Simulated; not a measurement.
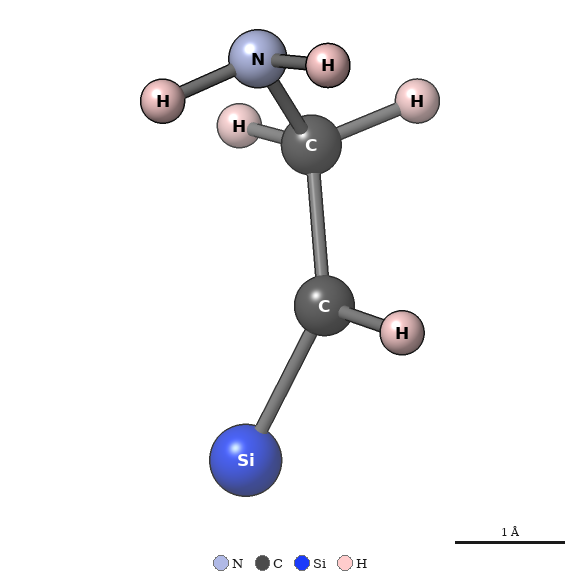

Distant atoms are faded towards the background colour. The computed structure is the end point of a PBE0-D4/def2-TZVP optimisation. No frequency run is at hand to confirm it as a minimum. Masses are those of the most abundant isotopes; constants are for the rigid equilibrium geometry.

Question: Classify the rotor and give the rotational constants (MHz).

Answer: An asymmetric top (C1): A = 24868, B = 2638, C = 2585 MHz. Ray's parameter κ is −1.00, close to the prolate limit.

Time and hardware: the PBE-D4/def2-TZVPP run behind this (9 atoms in its input) needed 2.4 s (wall time) on 2 threads of Arm Neoverse V1. The host was shared, so the time is rough. The program was a development build.
